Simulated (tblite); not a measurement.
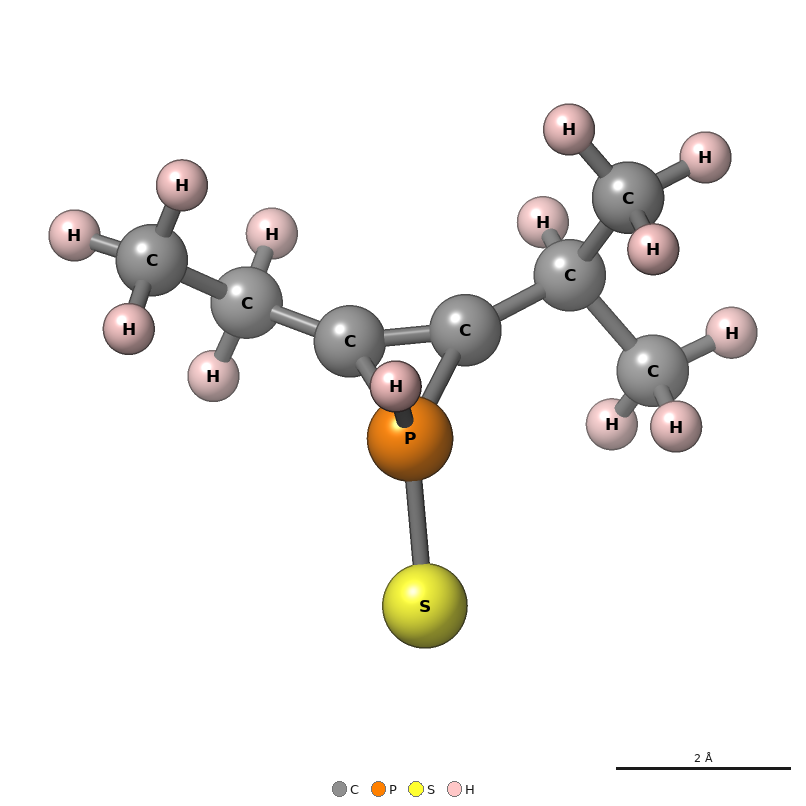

Distant atoms are faded towards the background colour. Computed geometry: GFN2-xTB optimisation. A GFN2-xTB frequency run at this geometry shows a minimum. Masses are those of the most abundant isotopes; constants are for the rigid equilibrium geometry.

What kind of rotor is it, and what are its rotational constants in MHz?

Answer. An asymmetric top (C1): A = 1067, B = 940, C = 581 MHz. Ray's parameter κ is 0.48, nearer the oblate limit.

Time and hardware: the GFN2-xTB harmonic vibrations run behind this (22 atoms in its input) took 1.7 s of wall time on one thread of Arm Neoverse N1, with a peak memory of 0.18 GiB. The host was shared with other jobs.
